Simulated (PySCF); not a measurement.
C4H12O2Si3

```yaml
atoms:
  - { symbol: C, position_ang: [-2.0697, -1.3794, -1.3793] }
  - { symbol: C, position_ang: [-1.0995, -1.3801, -0.4656] }
  - { symbol: C, position_ang: [-0.4061, -2.6118, -0.1205] }
  - { symbol: O, position_ang: [0.6075, -2.6352, 0.5386] }
  - { symbol: Si, position_ang: [-0.3929, 0.1341, 0.4408] }
  - { symbol: O, position_ang: [-1.2985, 1.3971, -0.0575] }
  - { symbol: Si, position_ang: [-1.7573, 2.7729, -0.7670] }
  - { symbol: Si, position_ang: [1.8252, 0.4914, -0.0917] }
  - { symbol: C, position_ang: [2.9578, -0.3068, 1.2028] }
  - { symbol: H, position_ang: [-2.5732, -0.4661, -1.6483] }
  - { symbol: H, position_ang: [-2.3819, -2.2772, -1.8952] }
  - { symbol: H, position_ang: [-0.8625, -3.5513, -0.4913] }
  - { symbol: H, position_ang: [-0.8048, -0.0150, 1.8449] }
  - { symbol: H, position_ang: [-2.5018, 3.5166, 0.2451] }
  - { symbol: H, position_ang: [-2.5986, 2.3965, -1.9041] }
  - { symbol: H, position_ang: [-0.5575, 3.4841, -1.2041] }
  - { symbol: H, position_ang: [2.1541, 1.9291, -0.1738] }
  - { symbol: H, position_ang: [2.1815, -0.0520, -1.4181] }
  - { symbol: H, position_ang: [4.0044, -0.1977, 0.9349] }
  - { symbol: H, position_ang: [2.8215, 0.1356, 2.1860] }
  - { symbol: H, position_ang: [2.7433, -1.3678, 1.2849] }
```

Geometry: GFN2-xTB.

Method: PBE0/pcSseg-1, SCF density, gas phase, non-relativistic in PySCF.

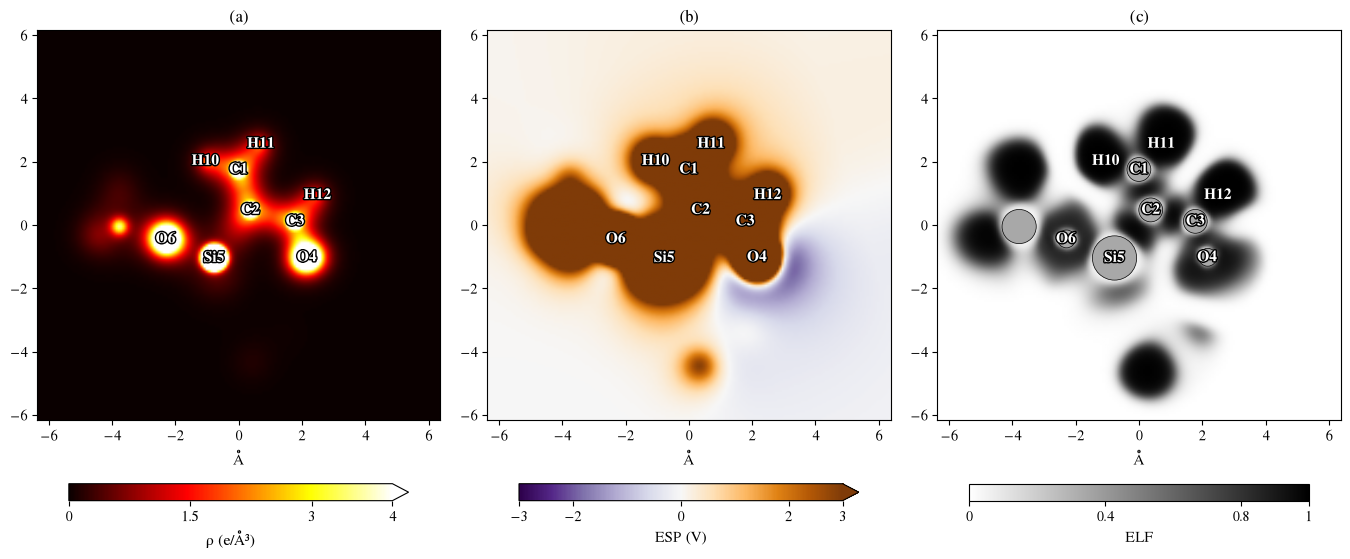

Figure 1. (a) total electron density; (b) electrostatic potential; (c) ELF on the plane of atoms C2, Si5 and O6. Grey discs cover the atomic cores in the ELF map.

### Interpret the plot.

The section cuts through C, O, Si and H sites. C–O (1.21 Å): the density is about 3.3 e/Å³ at the midpoint; the ELF peaks at about 0.85 between the atoms; a short, multiple covalent bond. C–C (1.33 Å): the density is about 2.3 e/Å³ at the midpoint; the ELF peaks at about 0.90 between the atoms; a multiple bond. Si–O (1.63 Å): ρ is about 1.1 e/Å³ halfway; the ELF peaks at about 0.85 between the atoms (a shared but strongly polarised pair). C–Si (1.90 Å): the density is about 0.92 e/Å³ at the midpoint; the ELF peaks at about 1 between the atoms; a shared electron pair. C–H (1.08 Å): the density is about 2.1 e/Å³ at the midpoint; the ELF climbs to about 1 towards the hydrogen, as it does in any bond to H (an ordinary covalent bond to hydrogen). The ELF also peaks beside O4, away from the bonds: lone-pair regions. In this plane, outside the dense part of the molecule, the potential is most negative (−1.9 V) near O4.

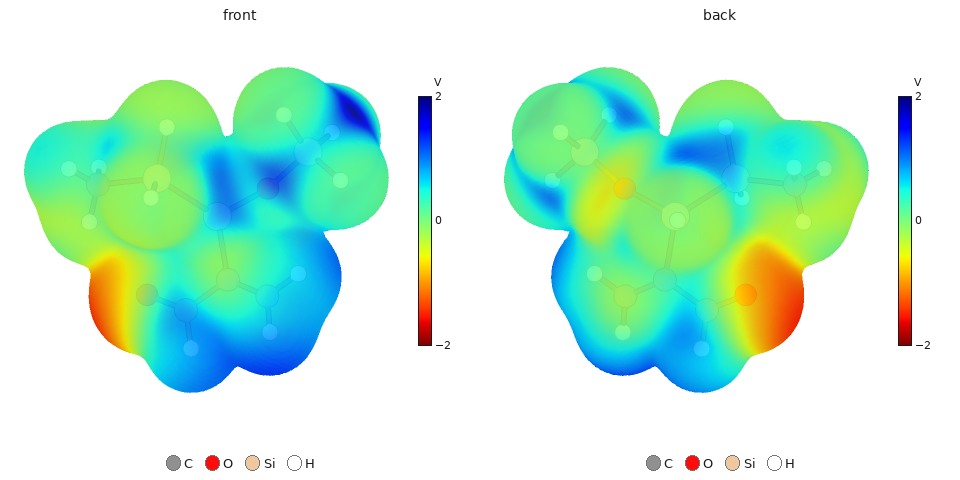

Figure 2. The electrostatic potential painted on the density surface at 0.002 e/bohr³, seen from the front and from behind; red is negative and blue positive.

### Describe the electrostatic potential map.

The most negative region (about −1.4 V) lies over O4, the most positive (about +1.6 V) over Si7. O4 is a likely acceptor of a hydrogen bond.

Run time: the PBE0/pcSseg-1 NMR shielding run behind this (21 atoms in its input) took 3.4 min of wall time on one thread of Intel Xeon at 2.5 GHz, with a peak memory of 1.1 GiB. The host was shared with other jobs, which can slow a run.
